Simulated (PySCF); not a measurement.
## Electronic structure of C$_{5}$H$_{12}$O$_{4}$Si in real space

The calculation's input:

```
{"job": {"kind": "nmr", "xc": "PBE0", "basis": "pcSseg-1"}, "charge": 0, "multiplicity": 1}
C     -3.785457     0.350057    -0.277001
O     -2.538389     0.214566     0.355692
C     -1.449964     0.697417    -0.395597
C     -0.211722     0.208561     0.333651
Si    -0.705302    -1.393206     1.271024
O      0.801075    -0.089359    -0.642447
C      2.051747     0.186646    -0.308673
O      2.426541     0.667319     0.724356
O      2.849833    -0.154217    -1.328162
C      4.234852     0.087068    -1.120653
H     -4.025626     1.405154    -0.451301
H     -4.523351    -0.083991     0.394264
H     -3.804889    -0.179637    -1.236759
H     -1.453499     0.263598    -1.405722
H     -1.501188     1.791807    -0.488490
H      0.180296     0.970053     1.010787
H     -1.360932    -2.299656     0.332020
H      0.564227    -2.000642     1.687784
H     -1.502639    -1.053603     2.441004
H      4.605418    -0.510166    -0.285306
H      4.727416    -0.201003    -2.045667
H      4.411142     1.142622    -0.904117
```

Run with:

```sh
OMP_NUM_THREADS=1 python probes_run.py task.json out
```

Geometry: GFN2-xTB.

All numbers below come from PBE0/pcSseg-1, SCF density, gas phase, non-relativistic in PySCF.

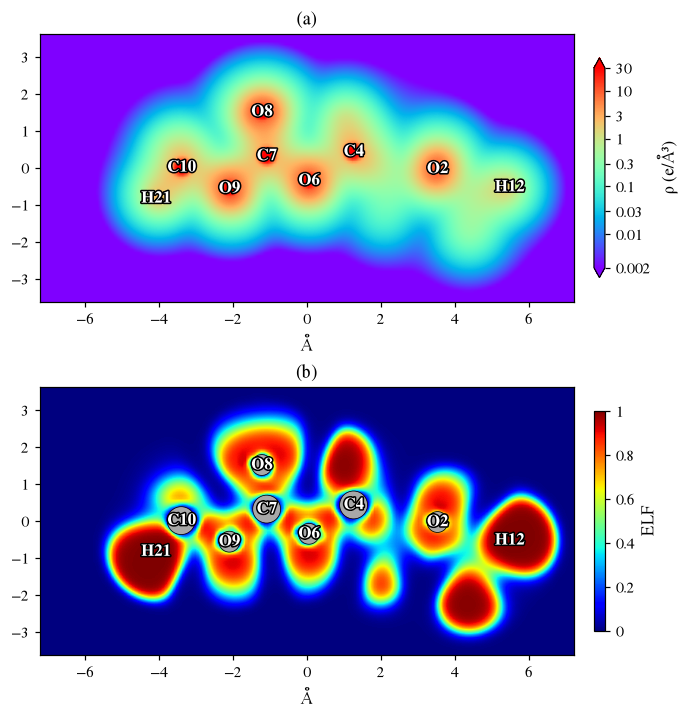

Figure 1. (a) total electron density; (b) electron localisation function on the plane of atoms C7, O9 and C10. Grey discs cover the atomic cores in the ELF map.

### What do the fields say about this system?

The plane passes through O, C and H nuclei.
C–O (1.20 Å): ρ at the midpoint is about 3.4 e/Å³; the ELF peaks at about 0.85 between the atoms (a short, multiple covalent bond).
C–H (1.09 Å): the density is about 2.1 e/Å³ at the midpoint; the ELF climbs to about 1 towards the hydrogen, as it does in any bond to H: a covalent bond by its length.
C–O (1.32 Å): ρ is about 2.5 e/Å³ halfway; the ELF peaks at about 0.90 between the atoms: a polar covalent bond.
The ELF also peaks beside O9, O6, O2 and O8, away from the bonds: lone-pair regions.

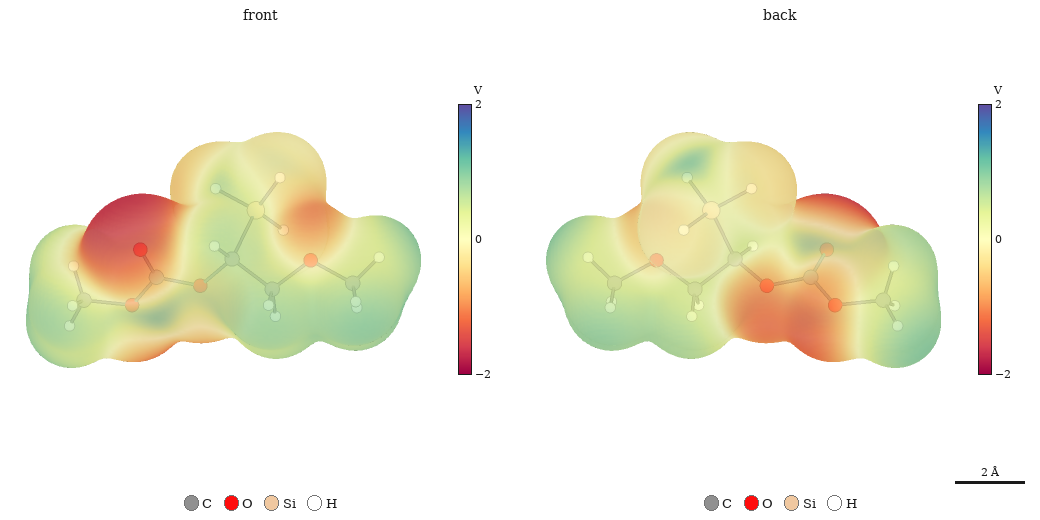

Figure 2. The molecular electrostatic potential painted on the density surface at 0.002 e/bohr³, seen from the front and from behind; the colour scale runs from red (negative) to blue (positive).

### Where is the surface potential most negative and most positive?

The most negative region (about −1.7 V) lies over O8, the most positive (about +1.0 V) over the C, H and Si atoms. O8 is a likely acceptor of a hydrogen bond.

### What dipole moment does the calculation give?

Its dipole moment is 2.25 D.

Timing: the PBE0/pcSseg-1 NMR shielding run behind this (22 atoms in its input) took 88 s of wall time on one thread of Intel Xeon Platinum 8488C, with a peak memory of 1.1 GiB. The host was shared with other jobs.
